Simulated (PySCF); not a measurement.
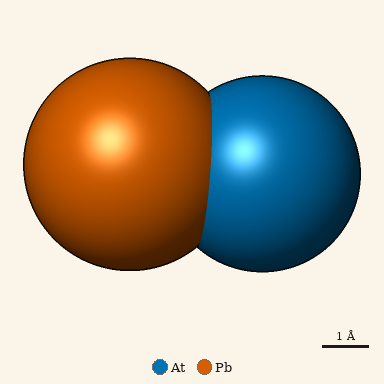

A diatomic species, drawn at its PBE/def2-SVP (UKS) bond length. State: neutral, doublet. Singly occupied orbitals: π↑. Program: PySCF 2.14.0; At def2-SVP with ECP60, Pb def2-SVP with ECP60; scalar-relativistic core potentials.

Give the equilibrium distance, the harmonic wavenumber and the dissociation energy to ground-configuration atoms with CCSD(T)/def2-SVP (UHF); HF/def2-SVP (UHF); MN15/def2-SVP (UKS); MP2/def2-SVP (UHF); PBE/def2-SVP (UKS); PBE0/def2-SVP (UKS); SCS-MP2/def2-SVP (UHF); r2SCAN/def2-SVP (UKS).

The species is PbAt.

```tsv
level	r_e (Å)	ω_e (cm⁻¹)	D_e (eV)
CCSD(T)/def2-SVP (UHF)	2.940	137	2.36
HF/def2-SVP (UHF)	2.954	133	1.51
MN15/def2-SVP (UKS)	2.889	142	2.70
MP2/def2-SVP (UHF)	2.923	141	2.43
PBE/def2-SVP (UKS)	2.925	136	2.94
PBE0/def2-SVP (UKS)	2.903	140	2.75
SCS-MP2/def2-SVP (UHF)	2.936	138	2.32
r2SCAN/def2-SVP (UKS)	2.912	139	2.78
```
